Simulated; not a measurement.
# C2H6OSi2: molecular dynamics

Aim: follow the molecule's vibrations and see whether its bonds hold. The start is relaxed first. Runs: 210 steps of 1 fs at constant energy, with velocities drawn for 500 K; 294 steps of 0.25 fs under a Langevin thermostat, set from 700 K to 2100 K by a schedule. SMILES of the start: [SiH3]C1=CO[SiH2]1.

Program: an electronic-structure code. Level of theory: UKS B3LYP-D4/STO-3G. These are calculated values, not measurements.

### 1 The starting structure

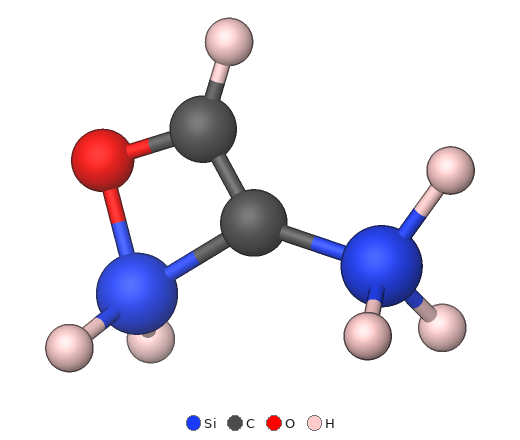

The starting structure, seen from a chosen angle (silicon blue, carbon dark grey, oxygen red, hydrogen pink).

Coordinates:

```xyz
11

Si   -1.6617    0.2077   -0.4173
C     0.0022    0.0757    0.1924
C     0.6655    0.4013    1.3025
O     1.9713   -0.0275    1.0429
Si    1.5250   -0.6275   -0.4881
H    -2.5678    0.9457    0.5735
H    -1.7006    1.0509   -1.6765
H    -2.2514   -1.0631   -0.7313
H     0.3292    0.9206    2.2612
H     2.1816    0.1601   -1.5255
H     1.5720   -2.1010   -0.5132
```

### 2 Relaxing the start

input.yaml reads:

```yaml
crystal:
  periodic: [false, false, false]
  atoms:
    - { symbol: Si, position_ang: [-1.6617, 0.2077, -0.4173] }
    - { symbol: C, position_ang: [0.0022, 0.0757, 0.1924] }
    - { symbol: C, position_ang: [0.6655, 0.4013, 1.3025] }
    - { symbol: O, position_ang: [1.9713, -0.0275, 1.0429] }
    - { symbol: Si, position_ang: [1.525, -0.6275, -0.4881] }
    - { symbol: H, position_ang: [-2.5678, 0.9457, 0.5735] }
    - { symbol: H, position_ang: [-1.7006, 1.0509, -1.6765] }
    - { symbol: H, position_ang: [-2.2514, -1.0631, -0.7313] }
    - { symbol: H, position_ang: [0.3292, 0.9206, 2.2612] }
    - { symbol: H, position_ang: [2.1816, 0.1601, -1.5255] }
    - { symbol: H, position_ang: [1.572, -2.101, -0.5132] }
magnetization:
  spin_polarized: true
basis:
  gaussian: { orbitals: STO-3G }
hamiltonian:
  xc: b3lyp
  dispersion: d4
relax:
  f_tol: 0.02
  max_steps: 40
```

The run is started by

```bash
dft run input.yaml --threads 1 --pin off --max-ram 2048MiB --backend cpu --events-out ev --progress --plain --runs-dir out
```

Output (excerpt; [...] marks lines left out):

```text
Warning: RAYON_NUM_THREADS=1 ignored (pool sized by the plan → 1); use --threads N
[...]
Functional definition: B3LYP
[...]
538 factors; integrals over basis functions are off by at most 1.4e-5 eV
[...]
mean field -19736.00990786 eV, -725.2849865658 hartree, gradient 4.7e-5 eV, S^2 0.000000; 0 other end points of the search recorded, 0 dependent functions left out
[...]
reference -19736.01009872 eV, -725.2849935798 hartree; 27, 27 occupied and 12, 12 virtual orbitals, 538 factors
relax step   1: F+E_penalty+E_count = -19736.45137887 eV  Δ(F+E_penalty+E_count) = +0.000e0 eV  max|allowed force component| = 3.781e0 eV/Å  Δτ_max = 0.0000 Å  (25 SCF iters, accepted)
[...]
relax step   7: F+E_penalty+E_count = -19737.20458977 eV  Δ(F+E_penalty+E_count) = -1.173e-4 eV  max|allowed force component| = 1.077e-1 eV/Å  Δτ_max = 0.0071 Å  (25 SCF iters, accepted)
[...]
relax step   8: F+E_penalty+E_count = -19737.20505549 eV  Δ(F+E_penalty+E_count) = -4.657e-4 eV  max|allowed force component| = 1.376e-2 eV/Å  Δτ_max = 0.0050 Å  (24 SCF iters, accepted)
538 factors; integrals over basis functions are off by at most 2.7e-5 eV
[...]
mean field -19736.77631737 eV, -725.3131515958 hartree, gradient 1.5e-5 eV, S^2 0.000000; 1 other end points of the search recorded, 0 dependent functions left out
[...]
reference -19736.77651241 eV, -725.3131587634 hartree; 27, 27 occupied and 12, 12 virtual orbitals, 538 factors
Total energy: -19737.20525053 eV, -725.3289145988 hartree
Atom 0 at    -1.776337     0.277693    -0.419447 Å, force    -0.005548     0.004023    -0.000103 eV/Å
Atom 1 at    -0.029313     0.046822     0.097741 Å, force    -0.003654    -0.002554    -0.005281 eV/Å
Atom 2 at     0.622057     0.391546     1.243530 Å, force     0.013760     0.004686     0.010758 eV/Å
Atom 3 at     1.994087    -0.004823     1.170905 Å, force     0.000046    -0.000814     0.001820 eV/Å
Atom 4 at     1.600599    -0.639122    -0.463940 Å, force     0.004378    -0.002172    -0.002429 eV/Å
Atom 5 at    -2.521816     0.942631     0.624580 Å, force     0.001261    -0.001197     0.000446 eV/Å
Atom 6 at    -1.854883     1.073349    -1.625383 Å, force    -0.000840    -0.002634    -0.000363 eV/Å
Atom 7 at    -2.402758    -0.996077    -0.699573 Å, force    -0.000139     0.000778    -0.001220 eV/Å
Atom 8 at     0.286535     0.898202     2.167263 Å, force    -0.006924    -0.000697    -0.002782 eV/Å
Atom 9 at     2.351391     0.024274    -1.510967 Å, force    -0.000937     0.000624    -0.000703 eV/Å
Atom 10 at     1.795739    -2.071597    -0.564109 Å, force    -0.001404    -0.000044    -0.000144 eV/Å
Dipole moment:     0.004964    -0.101173    -0.220722 e Å
```

Run time: 34 s. Hardware: 1 thread of Arm Neoverse V1, shared host; peak memory 0.15 GiB.

The steps of the relaxation:

| step | energy from step 1 (eV) | largest force component (eV/Å) |
| --- | --- | --- |
| 1 | 0.0000 | 3.7812 |
| 2 | -0.6834 | 1.2835 |
| 3 | -0.7381 | 0.4703 |
| 4 | -0.7451 | 0.3516 |
| 5 | -0.7494 | 0.2545 |
| 6 | -0.7531 | 0.1039 |
| 7 | -0.7532 | 0.1077 |
| 8 | -0.7537 | 0.0138 |

Step 1 is the start.

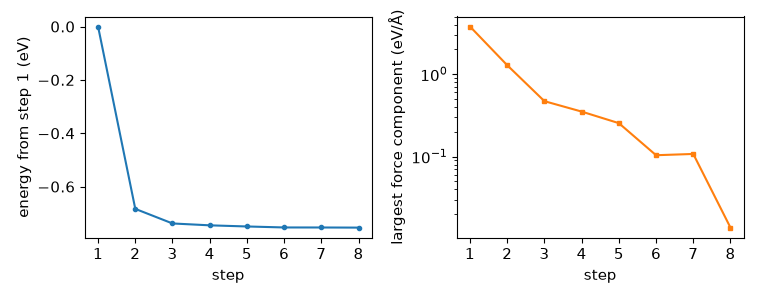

How energy and force went from step to step.

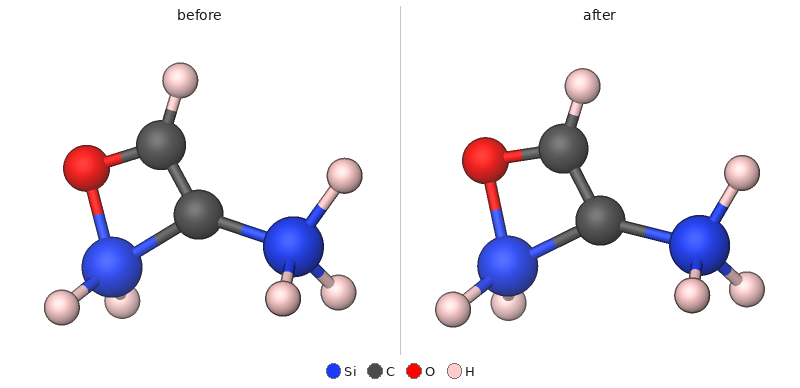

The structure before (left) and after (right), drawn at the same scale.

After: Bond lengths: Si1–C2 1.837 Å, C2–C3 1.362 Å, C3–O4 1.430 Å, C2–Si5 1.855 Å, O4–Si5 1.797 Å, Si1–H6 1.445 Å, Si1–H7 1.447 Å, Si1–H8 1.447 Å, C3–H9 1.106 Å, Si5–H10 1.449 Å, Si5–H11 1.449 Å. Angles (14 of 19 angles, heavy atoms first): Si1–C2–C3 131.3°, Si1–C2–Si5 142.8°, C3–C2–Si5 85.9°, C2–C3–O4 110.2°, C3–O4–Si5 86.2°, C2–Si5–O4 77.7°, C2–Si1–H6 110.2°, C2–Si1–H7 110.8°, C2–Si1–H8 110.8°, C2–C3–H9 132.3°, O4–C3–H9 117.4°, C2–Si5–H10 120.3°, C2–Si5–H11 120.3°, O4–Si5–H10 112.5°.

### 3 Run 1

210 steps of 1 fs at constant energy, with velocities drawn for 500 K, from the relaxed start.

input.yaml reads:

```yaml
crystal:
  periodic: [false, false, false]
  atoms:
    - { symbol: Si, position_ang: [-1.776337, 0.277693, -0.419447] }
    - { symbol: C, position_ang: [-0.029313, 0.046822, 0.097741] }
    - { symbol: C, position_ang: [0.622057, 0.391546, 1.24353] }
    - { symbol: O, position_ang: [1.994087, -0.004823, 1.170905] }
    - { symbol: Si, position_ang: [1.600599, -0.639122, -0.46394] }
    - { symbol: H, position_ang: [-2.521816, 0.942631, 0.62458] }
    - { symbol: H, position_ang: [-1.854883, 1.073349, -1.625383] }
    - { symbol: H, position_ang: [-2.402758, -0.996077, -0.699573] }
    - { symbol: H, position_ang: [0.286535, 0.898202, 2.167263] }
    - { symbol: H, position_ang: [2.351391, 0.024274, -1.510967] }
    - { symbol: H, position_ang: [1.795739, -2.071597, -0.564109] }
magnetization:
  spin_polarized: true
basis:
  gaussian: { orbitals: STO-3G }
hamiltonian:
  xc: b3lyp
  dispersion: d4
md:
  timestep: 1.0
  n_steps: 210
  ensemble: nve
  temperature: 500.0
  initial_velocities: maxwell_boltzmann
  seed: 208277
```

The run is started by

```bash
dft run input.yaml --threads 1 --pin off --max-ram 2048MiB --backend cpu --events-out ev --progress --plain --runs-dir out
```

Output (excerpt; [...] marks lines left out):

```text
Warning: RAYON_NUM_THREADS=1 ignored (pool sized by the plan → 1); use --threads N
[...]
Functional definition: B3LYP
[...]
537 factors; integrals over basis functions are off by at most 9.6e-6 eV
[...]
mean field -19736.77632684 eV, -725.3131519439 hartree, gradient 1.7e-5 eV, S^2 0.000000; 0 other end points of the search recorded, 0 dependent functions left out
[...]
reference -19736.77652213 eV, -725.3131591208 hartree; 27, 27 occupied and 12, 12 virtual orbitals, 537 factors
md step     0: t =     0.00 fs  T =   500.0 K  F+E_penalty+E_count = -19737.20506498 eV  E_kin = 0.581670 eV  conserved = -19736.62339499 eV  (25 SCF iters)
[...]
md step    15: t =    15.00 fs  T =   260.0 K  F+E_penalty+E_count = -19736.91723769 eV  E_kin = 0.302453 eV  conserved = -19736.61478434 eV  (30 SCF iters, 3 dispersion substeps)
[...]
md step    30: t =    30.00 fs  T =   277.9 K  F+E_penalty+E_count = -19736.94303276 eV  E_kin = 0.323258 eV  conserved = -19736.61977487 eV  (31 SCF iters, 3 dispersion substeps)
[...]
md step    45: t =    45.00 fs  T =   258.4 K  F+E_penalty+E_count = -19736.91591979 eV  E_kin = 0.300636 eV  conserved = -19736.61528366 eV  (31 SCF iters, 3 dispersion substeps)
[...]
md step    60: t =    60.00 fs  T =   253.2 K  F+E_penalty+E_count = -19736.90857112 eV  E_kin = 0.294515 eV  conserved = -19736.61405656 eV  (30 SCF iters, 3 dispersion substeps)
md step    61: t =    61.00 fs  T =   292.7 K  F+E_penalty+E_count = -19736.95714518 eV  E_kin = 0.340564 eV  conserved = -19736.61658153 eV  (30 SCF iters, 3 dispersion substeps)
md step    62: t =    62.00 fs  T =   322.4 K  F+E_penalty+E_count = -19736.99605196 eV  E_kin = 0.375075 eV  conserved = -19736.62097677 eV  (30 SCF iters, 3 dispersion substeps)
```

### 4 More of the same log: dynamics from the start

Output, continued (excerpt; [...] marks lines left out):

```text
md step    63: t =    63.00 fs  T =   295.5 K  F+E_penalty+E_count = -19736.96362040 eV  E_kin = 0.343728 eV  conserved = -19736.61989239 eV  (30 SCF iters, 3 dispersion substeps)
[...]
md step    83: t =    83.00 fs  T =   249.8 K  F+E_penalty+E_count = -19736.90499152 eV  E_kin = 0.290579 eV  conserved = -19736.61441280 eV  (30 SCF iters, 3 dispersion substeps)
[...]
md step   103: t =   103.00 fs  T =   255.9 K  F+E_penalty+E_count = -19736.91200582 eV  E_kin = 0.297706 eV  conserved = -19736.61429965 eV  (31 SCF iters, 3 dispersion substeps)
[...]
md step   123: t =   123.00 fs  T =   245.5 K  F+E_penalty+E_count = -19736.90207297 eV  E_kin = 0.285593 eV  conserved = -19736.61647953 eV  (27 SCF iters, 3 dispersion substeps)
[...]
md step   143: t =   143.00 fs  T =   201.2 K  F+E_penalty+E_count = -19736.84918381 eV  E_kin = 0.234052 eV  conserved = -19736.61513146 eV  (31 SCF iters, 3 dispersion substeps)
md step   144: t =   144.00 fs  T =   207.5 K  F+E_penalty+E_count = -19736.85491513 eV  E_kin = 0.241420 eV  conserved = -19736.61349494 eV  (31 SCF iters, 3 dispersion substeps)
md step   145: t =   145.00 fs  T =   242.0 K  F+E_penalty+E_count = -19736.89589835 eV  E_kin = 0.281526 eV  conserved = -19736.61437207 eV  (31 SCF iters, 3 dispersion substeps)
```

### 5 The log goes on: dynamics from the start

The log, continued (excerpt; [...] marks lines left out):

```text
md step   146: t =   146.00 fs  T =   294.2 K  F+E_penalty+E_count = -19736.95910663 eV  E_kin = 0.342302 eV  conserved = -19736.61680460 eV  (31 SCF iters, 3 dispersion substeps)
[...]
md step   162: t =   162.00 fs  T =   222.7 K  F+E_penalty+E_count = -19736.87390899 eV  E_kin = 0.259031 eV  conserved = -19736.61487780 eV  (31 SCF iters, 3 dispersion substeps)
[...]
md step   178: t =   178.00 fs  T =   292.7 K  F+E_penalty+E_count = -19736.95696128 eV  E_kin = 0.340566 eV  conserved = -19736.61639568 eV  (30 SCF iters, 3 dispersion substeps)
[...]
md step   194: t =   194.00 fs  T =   271.2 K  F+E_penalty+E_count = -19736.93184103 eV  E_kin = 0.315546 eV  conserved = -19736.61629474 eV  (30 SCF iters, 3 dispersion substeps)
[...]
Atom 1 at    -0.042325    -0.102038     0.052250 Å, force    -0.736186    -0.802102    -1.492571 eV/Å
Atom 2 at     0.560406     0.315358     1.162605 Å, force    -0.711606     1.385396     3.692503 eV/Å
Atom 3 at     1.926343     0.055234     1.161370 Å, force     1.416179    -0.391922     0.136852 eV/Å
Atom 4 at     1.639935    -0.635116    -0.448391 Å, force     0.257476    -0.016291    -0.784239 eV/Å
Atom 5 at    -2.172910     1.191064     0.680564 Å, force    -0.221218    -0.017590     0.014385 eV/Å
Atom 6 at    -1.956782     1.035895    -1.639335 Å, force     0.507450    -0.116590     0.278048 eV/Å
Atom 7 at    -2.694511    -0.785655    -0.501619 Å, force     0.391335    -0.001944     0.246624 eV/Å
Atom 8 at     0.172427     0.771737     2.129889 Å, force     0.158824    -0.144171    -1.149133 eV/Å
Atom 9 at     2.173786     0.203133    -1.479709 Å, force     0.489335     0.052549    -0.351722 eV/Å
Atom 10 at     2.128661    -1.989757    -0.557438 Å, force    -0.120811    -0.146385    -0.057414 eV/Å
Dipole moment:     0.124284    -0.170484    -0.215710 e Å
```

It took 14 min on 1 thread of Arm Neoverse V1, shared host; peak memory 0.14 GiB.

### 6 The trajectory

One step in 11; energies are changes from step 0:

| time (fs) | T (K) | potential energy change (meV/atom) | total energy change (meV/atom) |
| --- | --- | --- | --- |
| 0.0 | 500 | 0.0 | 0.00 |
| 11.0 | 258 | 26.3 | 0.65 |
| 22.0 | 186 | 34.4 | 1.18 |
| 33.0 | 189 | 33.5 | 0.65 |
| 44.0 | 300 | 21.4 | 0.30 |
| 55.0 | 185 | 34.0 | 0.67 |
| 66.0 | 185 | 34.3 | 1.02 |
| 77.0 | 291 | 22.9 | 0.77 |
| 88.0 | 315 | 19.9 | 0.38 |
| 99.0 | 290 | 22.8 | 0.61 |
| 110.0 | 231 | 29.2 | 0.69 |
| 121.0 | 232 | 29.0 | 0.63 |
| 132.0 | 211 | 31.4 | 0.76 |
| 143.0 | 201 | 32.4 | 0.75 |
| 154.0 | 286 | 23.2 | 0.55 |
| 165.0 | 217 | 30.5 | 0.57 |
| 176.0 | 285 | 23.6 | 0.87 |
| 187.0 | 253 | 27.0 | 0.89 |
| 198.0 | 280 | 23.6 | 0.36 |
| 209.0 | 244 | 27.4 | 0.38 |
| 210.0 | 222 | 29.9 | 0.51 |

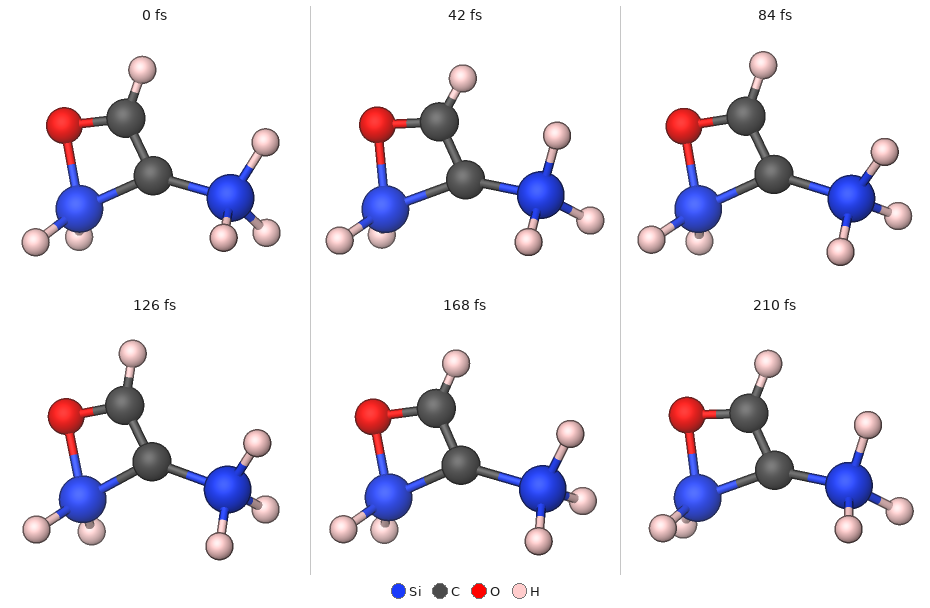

The system at six times, viewed from a chosen angle. Sticks join atoms within a bonding distance in each frame.

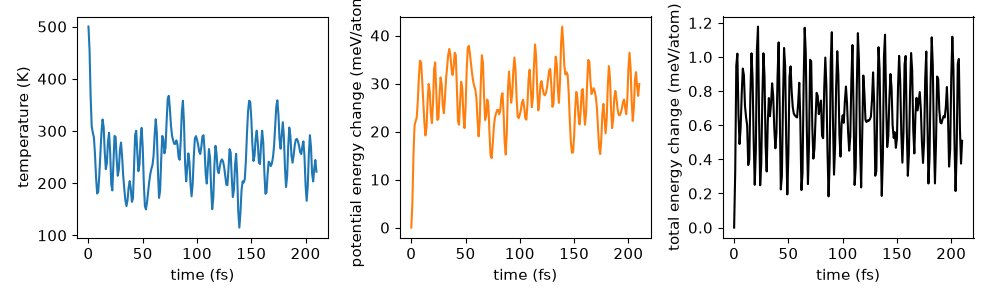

Time series of the run, each on its own scale.

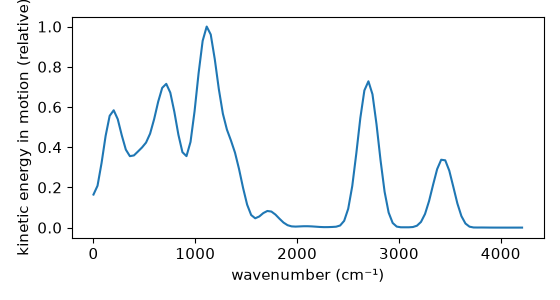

Power spectrum of the mass-weighted velocities; a run of 210 fs resolves no finer than about 320 cm⁻¹.

Maxima of the velocity power spectrum (cm⁻¹, relative height; resolution about 320 cm⁻¹): 200 (58), 710 (71), 1110 (100), 1710 (8), 2700 (73), 3420 (34).

### 7 Frames from the trajectory

Extended XYZ, with forces in eV/Å:

```xyz
11
time_fs=26.0 T=246 dE=0.3035
Si   -1.817    0.321   -0.394   -0.095   -0.949    0.009
C    -0.043   -0.089    0.046   -0.033    0.379    1.023
C     0.566    0.330    1.220   -0.271    0.823    0.153
O     1.978    0.051    1.159   -0.662    0.055    0.369
Si    1.679   -0.650   -0.459    0.091    0.487   -0.180
H    -2.391    1.179    0.577    0.036    0.421    0.779
H    -1.894    1.084   -1.591    0.122    0.115   -0.758
H    -2.805   -0.771   -0.491    0.824    0.186   -0.105
H     0.166    0.935    2.129    0.648   -1.167   -1.428
H     2.469    0.072   -1.461   -0.422   -0.099    0.158
H     2.115   -2.026   -0.506   -0.238   -0.251   -0.019
11
time_fs=52.0 T=156 dE=0.4110
Si   -1.746    0.328   -0.377   -1.374   -2.498   -0.162
C    -0.029   -0.134    0.031   -0.951    1.260    0.913
C     0.499    0.327    1.200    2.860   -1.112   -1.400
O     1.958    0.058    1.171   -1.327    0.190    0.112
Si    1.649   -0.631   -0.461    0.819    0.089   -0.792
H    -2.358    1.225    0.506    0.000    0.910    1.132
H    -1.918    0.934   -1.633    0.106    0.248   -1.205
H    -2.640   -0.864   -0.283    0.692    0.757   -0.367
H     0.112    0.856    2.052   -0.550    0.528    0.983
H     2.319    0.035   -1.597   -0.309   -0.065    0.648
H     1.965   -2.029   -0.580    0.035   -0.309    0.138
11
time_fs=79.0 T=275 dE=0.2692
Si   -1.786    0.279   -0.427   -0.396   -0.551    0.526
C    -0.036    0.019    0.104    0.004    0.436    1.289
C     0.587    0.388    1.290    2.080   -2.216   -3.069
O     2.010   -0.018    1.161   -1.513    0.577    0.666
Si    1.615   -0.625   -0.475    0.798    0.574   -0.226
H    -2.427    1.290    0.356    0.015    0.313    0.385
H    -1.754    0.787   -1.749   -0.130    0.011   -0.865
H    -2.696   -0.882   -0.328    0.734    0.359   -0.221
H     0.279    0.784    2.236   -0.570    0.750    1.087
H     2.473    0.076   -1.459   -0.721   -0.225    0.338
H     1.917   -2.036   -0.628   -0.299   -0.029    0.089
11
time_fs=105.0 T=290 dE=0.2509
Si   -1.786    0.252   -0.468    0.675   -0.230    0.803
C    -0.025    0.144    0.132    0.343    0.451    1.380
C     0.664    0.406    1.314    0.434   -0.424    0.269
O     2.059   -0.101    1.187   -1.980    0.782   -0.198
Si    1.551   -0.595   -0.468    1.036   -0.253   -0.442
H    -2.588    1.203    0.281    0.130   -0.021   -0.181
H    -1.770    0.560   -1.879   -0.169   -0.004   -0.016
H    -2.329   -1.074   -0.234   -0.219    0.141   -0.281
H     0.390    0.850    2.347    0.233   -0.542   -1.703
H     2.302    0.085   -1.532   -0.247   -0.178    0.366
H     1.736   -2.035   -0.645   -0.236    0.279    0.003
11
time_fs=131.0 T=259 dE=0.2840
Si   -1.711    0.226   -0.431   -0.381    1.352   -0.650
C    -0.005    0.187    0.136   -0.523    0.221    0.041
C     0.620    0.412    1.312    1.919   -0.226    0.115
O     1.973   -0.096    1.187   -0.123    0.082   -0.051
Si    1.529   -0.593   -0.501    0.319   -0.531    0.657
H    -2.511    1.228    0.306    0.256   -0.591   -0.555
H    -1.597    0.498   -1.871   -0.513    0.066    0.544
H    -2.242   -1.084   -0.294   -0.557   -0.577    0.117
H     0.427    0.917    2.282   -0.528   -0.203   -0.272
H     2.392    0.030   -1.493   -0.170   -0.075    0.033
H     1.435   -2.046   -0.702    0.301    0.480    0.023
11
time_fs=158.0 T=237 dE=0.3174
Si   -1.802    0.252   -0.440    1.131    2.182   -0.211
C    -0.008    0.183    0.071    0.423   -0.780    1.339
C     0.662    0.357    1.286   -0.658   -0.091   -2.372
O     2.003   -0.081    1.185    0.320   -0.074    0.037
Si    1.591   -0.608   -0.461   -0.291   -0.546   -0.086
H    -2.421    1.270    0.454    0.038   -0.776   -0.812
H    -1.911    0.604   -1.890    0.034   -0.070    1.176
H    -2.402   -1.012   -0.311   -0.606   -1.006    0.287
H     0.425    0.816    2.223   -0.793    0.634    1.312
H     2.316    0.121   -1.452    0.525   -0.005   -0.453
H     1.778   -2.065   -0.550   -0.123    0.533   -0.218
11
time_fs=184.0 T=270 dE=0.2730
Si   -1.803    0.304   -0.392    0.186    0.527   -1.199
C    -0.043   -0.024    0.065    0.971    0.925    0.349
C     0.610    0.360    1.211   -2.010    0.195    0.887
O     1.950   -0.002    1.217    1.498   -0.756   -1.210
Si    1.668   -0.625   -0.489   -1.552   -0.342    1.393
H    -2.460    1.278    0.495    0.365   -0.489   -0.329
H    -1.920    0.748   -1.807    0.222    0.054    0.970
H    -2.521   -0.926   -0.433   -0.447   -0.489    0.361
H     0.253    0.813    2.179   -0.004   -0.119   -0.754
H     2.469    0.061   -1.450    0.312    0.193   -0.431
H     1.724   -2.080   -0.604    0.459    0.302   -0.036
11
time_fs=210.0 T=222 dE=0.3290
Si   -1.745    0.316   -0.384   -1.431    0.199   -0.533
C    -0.042   -0.102    0.052   -0.736   -0.802   -1.493
C     0.560    0.315    1.163   -0.712    1.385    3.692
O     1.926    0.055    1.161    1.416   -0.392    0.137
Si    1.640   -0.635   -0.448    0.258   -0.016   -0.784
H    -2.173    1.191    0.681   -0.221   -0.018    0.014
H    -1.957    1.036   -1.639    0.507   -0.117    0.278
H    -2.695   -0.786   -0.502    0.391   -0.002    0.247
H     0.172    0.772    2.130    0.159   -0.144   -1.149
H     2.174    0.203   -1.480    0.489    0.052   -0.352
H     2.129   -1.990   -0.557   -0.121   -0.146   -0.057
```

Reading of run 1. The temperature starts at 500 K and averages 247 K in the second half, where it ranges from 115 to 359 K; a mean near half the start is what vibrations about a minimum give, since they share energy equally between motion and strain. The total energy strays from its start by at most 1.18 meV/atom, 4.4 % of the mean kinetic energy, fair for a step of 1 fs. The bonds all hold.

[end of part 1 of 2]
